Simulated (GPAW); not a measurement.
# 1T-BiTeI monolayer: work function by functional and basis, part 2 of 2

Wanted: work functions and dipole of 1T-BiTeI monolayer, with the cost of each level. Where a layer proves gapped, the work function hangs on where the smearing puts the Fermi level, and the band edges take its place.

GPAW 26.7.0; GPAW, PAW setups; layer in a repeated cell with vacuum, relaxation of atoms and in-plane cell (the session's first sound run).

So far, upper work function (eV): step 3 (plane waves, PBE) 4.85; step 4 (RPBE) 4.73; step 5 (LDA) 5.13; step 6 (GPAW, PAW setups) 5.03.

### 7. Self-consistent run: xc = "revPBE"

Level of this step: GPAW, PAW setups; slab in vacuum (GPAW).

The same geometry under revPBE, to see how far the functional moves the levels against the vacuum.

File run.py:

```python
import json
import numpy as np
from ase import Atoms
from gpaw import GPAW, PW

slab = Atoms(
    ['I', 'Bi', 'Te'],
    positions=[
        [2.20931, 1.27554, 9.00000],
        [0.00000, 0.00000, 11.06936],
        [-0.00000, 2.55109, 12.77241]],
    cell=[[4.41861, -0.0, 0.0], [-2.2093, 3.82663, 0.0], [0.0, 0.0, 21.7724]],
    pbc=[True, True, False])

slab.calc = GPAW(mode=PW(400), xc='revPBE', kpts={'size': (9, 9, 1), 'gamma': True},
                 occupations={'name': 'fermi-dirac', 'width': 0.05}, nbands='160%',
                 convergence={'density': 1e-05}, maxiter=200,
                 poissonsolver={'dipolelayer': 'xy'},
                 symmetry={'tolerance': 1e-3}, txt='slab.txt')
result = {}
energy = slab.get_potential_energy()
fermi = slab.calc.get_fermi_level()
v = slab.calc.get_electrostatic_potential().mean((0, 1)) - fermi
n = slab.calc.get_pseudo_density().mean((0, 1))
L = slab.cell[2, 2]
z = np.arange(len(v)) * L / len(v)
low, high = slab.positions[:, 2].min(), slab.positions[:, 2].max()
below, above = np.interp([low - 6.8, high + 6.8], z, v)
slopes = [np.interp(x, z, np.gradient(v, z)) for x in (low - 6.8, high + 6.8)]
eps = np.array([[slab.calc.get_eigenvalues(k, s) for k in range(len(slab.calc.get_ibz_k_points()))]
                for s in range(slab.calc.get_number_of_spins())]) - fermi
top, bottom = eps[eps < 0].max(), eps[eps > 0].min()
dipole = slab.get_dipole_moment()[2]
print(f'energy {energy:.4f} eV, Fermi level {fermi:.4f} eV, dipole {dipole:.5f} e A')
print(f'potential 6.8 A off the faces, from the Fermi level: lower {below:.4f} eV, upper {above:.4f} eV')
print(f'slope of the potential there: lower {slopes[0]:.5f}, upper {slopes[1]:.5f} eV/A')
print(f'nearest levels on the mesh: {top:.4f} and {bottom:.4f} eV')
print('magnetic moment', round(slab.get_magnetic_moment(), 3))
result.update(energy=energy, fermi=fermi, dipole=dipole, below=below, above=above, slopes=slopes, edges=[top, bottom],
              z=z.tolist(), v=v.tolist(), n=n.tolist(), positions=slab.positions.tolist(),
              forces=slab.get_forces(apply_constraint=False).tolist(), moments=slab.get_magnetic_moments().tolist())
json.dump(result, open('result.json', 'w'))
```

On the command line:

```bash
OMP_NUM_THREADS=1 OPENBLAS_NUM_THREADS=1 python run.py
```

What it wrote:

```text
energy -9.6745 eV, Fermi level -1.9441 eV, dipole 0.03445 e A
potential 6.8 A off the faces, from the Fermi level: lower 5.1077 eV, upper 4.7371 eV
slope of the potential there: lower 0.00004, upper 0.00004 eV/A
nearest levels on the mesh: -0.8380 and 0.7274 eV
magnetic moment 0.0
```

Elapsed: 41 s, on 1 thread of Arm Neoverse V1, shared host; peak memory 0.25 GiB.

Numbers from this step:

```yaml
dipole_along_the_normal: 0.03445 e·Å
levels_nearest_the_fermi_level_on_the_mesh: -0.8380, 0.7274 eV from the Fermi level
upper_work_function: 4.737 eV
lower_work_function: 5.108 eV
upper_ionisation_energy: 5.575 eV
```

The highest filled level lies 0.838 eV under the Fermi level, so the ionisation energy from the upper face is 4.737 + 0.838 = 5.575 eV, against 5.657 eV in the base run.

### 8. Self-consistent run: xc = "vdW-DF2"

The same geometry under vdW-DF2, to see how far the functional moves the levels against the vacuum (the van der Waals functionals take revPBE setups).

Changes to run.py since step 7:

```diff
@@ -14,3 +14,3 @@
 
-slab.calc = GPAW(mode=PW(400), xc='revPBE', kpts={'size': (9, 9, 1), 'gamma': True},
+slab.calc = GPAW(mode=PW(400), xc='vdW-DF2', kpts={'size': (9, 9, 1), 'gamma': True},
                  occupations={'name': 'fermi-dirac', 'width': 0.05}, nbands='160%',
```

What it wrote:

```text
energy -388.7328 eV, Fermi level -2.2513 eV, dipole 0.03496 e A
potential 6.8 A off the faces, from the Fermi level: lower 5.5389 eV, upper 5.1629 eV
slope of the potential there: lower 0.00003, upper 0.00005 eV/A
nearest levels on the mesh: -0.8028 and 0.6967 eV
magnetic moment 0.0
```

It took 55 s on 1 thread; peak memory 0.48 GiB.

Numbers from this step:

```yaml
dipole_along_the_normal: 0.03496 e·Å
levels_nearest_the_fermi_level_on_the_mesh: -0.8028, 0.6967 eV from the Fermi level
upper_work_function: 5.163 eV
lower_work_function: 5.539 eV
upper_ionisation_energy: 5.966 eV
```

The highest filled level lies 0.803 eV under the Fermi level, so the ionisation energy from the upper face is 5.163 + 0.803 = 5.966 eV, against 5.657 eV in the base run.

### 9. Real-space grid: mode = "fd"

A real-space grid is a second complete basis, so it checks the plane-wave result.

Changes to run.py since step 8:

```diff
@@ -3,3 +3,3 @@
 from ase import Atoms
-from gpaw import GPAW, PW
+from gpaw import GPAW
 
@@ -14,3 +14,3 @@
 
-slab.calc = GPAW(mode=PW(400), xc='vdW-DF2', kpts={'size': (9, 9, 1), 'gamma': True},
+slab.calc = GPAW(mode='fd', h=0.18, xc='PBE', kpts={'size': (9, 9, 1), 'gamma': True},
                  occupations={'name': 'fermi-dirac', 'width': 0.05}, nbands='160%',
```

What it wrote:

```text
energy -10.4764 eV, Fermi level -5.0301 eV, dipole 0.03444 e A
potential 6.8 A off the faces, from the Fermi level: lower 5.2142 eV, upper 4.8460 eV
slope of the potential there: lower -0.00000, upper 0.00000 eV/A
nearest levels on the mesh: -0.8111 and 0.7008 eV
magnetic moment 0.0
```

Elapsed: 1.7 min, on 1 thread; peak memory 0.55 GiB.

Numbers from this step:

```
dipole along the normal                    : 0.03444 e·Å
levels nearest the Fermi level on the mesh : -0.8111, 0.7008 eV from the Fermi level
upper work function                        : 4.846 eV
lower work function                        : 5.214 eV
upper ionisation energy                    : 5.657 eV
```

The highest filled level lies 0.811 eV under the Fermi level, so the ionisation energy from the upper face is 4.846 + 0.811 = 5.657 eV, against 5.657 eV in the base run.

### 10. Atomic orbitals: mode = "lcao"

Atom-centred orbitals end a few angstrom from the surface, which tests how much the density's tail matters.

Changes to run.py since step 9:

```diff
@@ -14,4 +14,4 @@
 
-slab.calc = GPAW(mode='fd', h=0.18, xc='PBE', kpts={'size': (9, 9, 1), 'gamma': True},
-                 occupations={'name': 'fermi-dirac', 'width': 0.05}, nbands='160%',
+slab.calc = GPAW(mode='lcao', basis='dzp', h=0.18, xc='PBE', kpts={'size': (9, 9, 1), 'gamma': True},
+                 occupations={'name': 'fermi-dirac', 'width': 0.05}, nbands='120%',
                  convergence={'density': 1e-05}, maxiter=200,
```

What it wrote:

```text
energy -8.8378 eV, Fermi level -4.8235 eV, dipole 0.03087 e A
potential 6.8 A off the faces, from the Fermi level: lower 4.9886 eV, upper 4.6585 eV
slope of the potential there: lower -0.00000, upper -0.00000 eV/A
nearest levels on the mesh: -0.8444 and 0.7300 eV
magnetic moment 0.0
```

Wall time 18 s (1 thread); peak memory 0.3 GiB.

Numbers from this step:

* dipole along the normal: 0.03087 e·Å
* levels nearest the Fermi level on the mesh: -0.8444, 0.7300 eV from the Fermi level
* upper work function: 4.659 eV
* lower work function: 4.989 eV
* upper ionisation energy: 5.503 eV

The highest filled level lies 0.844 eV under the Fermi level, so the ionisation energy from the upper face is 4.659 + 0.844 = 5.503 eV, against 5.657 eV in the base run.

### 11. All levels side by side

Times are for 1 thread of Arm Neoverse V1, shared host. The runs compared:

```csv
no.,run,upper ionisation energy (eV),time,memory (GiB)
1,pw,5.657,40 s,0.25
2,RPBE,5.577,42 s,0.25
3,LDA,5.884,40 s,0.24
4,optPBE vdW,5.851,57 s,0.48
5,revPBE,5.575,41 s,0.25
6,vdW DF2,5.966,55 s,0.48
7,fd,5.657,1.7 min,0.55
8,lcao,5.503,18 s,0.3
```

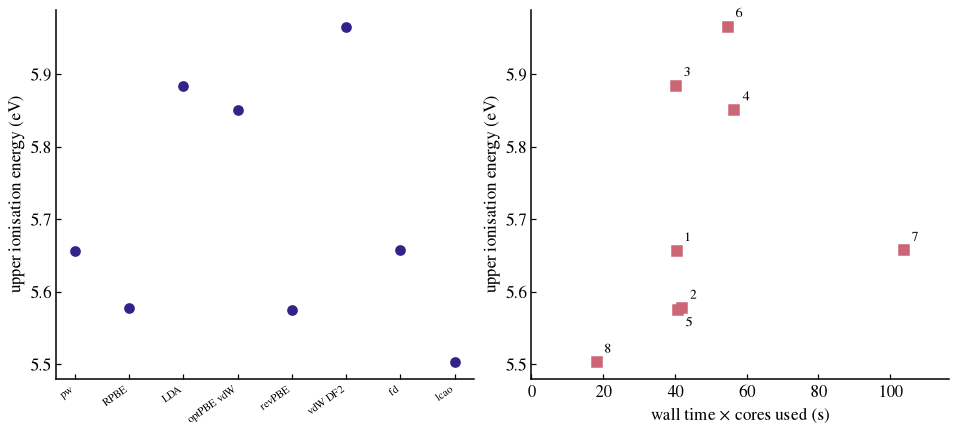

The series as plots; the last panel sets the first result against cost, with the runs numbered as in the table.

### 12. Side by side

Results and costs are gathered.

This step: comparison of work functions, dipole and cost (GPAW 26.7.0).

Ladder, by row:

```csv
step,code,"work function, upper (eV)","work function, lower (eV)",dipole (e Å),wall time (s),peak memory (GiB),threads
pw,GPAW,4.846,5.214,0.03429,40.49,0.25,1
RPBE,GPAW,4.733,5.105,0.03463,42,0.25,1
LDA,GPAW,5.126,5.504,0.03509,40.3,0.24,1
optPBE-vdW,GPAW,5.028,5.398,0.03439,56.58,0.48,1
revPBE,GPAW,4.737,5.108,0.03445,40.89,0.25,1
vdW-DF2,GPAW,5.163,5.539,0.03496,54.68,0.48,1
fd,GPAW,4.846,5.214,0.03444,103.9,0.55,1
lcao,GPAW,4.659,4.989,0.03087,18.2,0.3,1
```

### 13. Summary of results

```json
{
  "work function, upper and lower face (Fermi level placed in the gap by the smearing)": "4.846 and 5.214 eV",
  "ionisation energy from the upper face (highest filled level on the mesh)": "5.66 eV",
  "electron affinity from the upper face (lowest empty Kohn-Sham level on the mesh)": "4.14 eV",
  "dipole along the normal": "0.0343 e Å"
}
```

**Reading.** With plane waves and PBE the ionisation energy from the upper face is 5.66 eV and the Kohn-Sham electron affinity 4.14 eV. The two faces differ by 0.37 eV, the step that the slab's dipole makes (e p/(ε0 A) gives 0.37 eV), so the dipole layer is needed. The levels nearest the Fermi level on the mesh lie 1.51 eV apart, so the slab is gapped there: the smearing puts the Fermi level inside the gap, and from either face the ionisation energy is the work function plus 0.81 eV. Both are Kohn-Sham levels on the mesh, and semilocal gaps are too small, so the affinity tends to come out too large and the ionisation energy too small. Work functions of a gapped slab move with the place of the Fermi level in the gap; over the runs without a planted fault the highest filled level on the mesh lies 5.50 (lcao) to 5.97 eV (vdW-DF2) under the upper vacuum level. With elements this heavy, spin-orbit coupling can move band edges by tenths of an eV. The relaxation of atoms and cell ran in a fully periodic cell without the dipole layer, so the atoms of this polar layer felt a small spurious field. The layer's cell and atoms come from the relaxation; spin-orbit coupling and temperature are left out.

[Logs are printed without paths, hosts, clocks, repeated set-up lines and the standing remarks that a program may print on its own settings, such as how far it seeks lower states.]

[Hosts, paths, dates, database ids (printed as entryN), source tags and the programs' standing remarks are cut or masked in the printed files.]
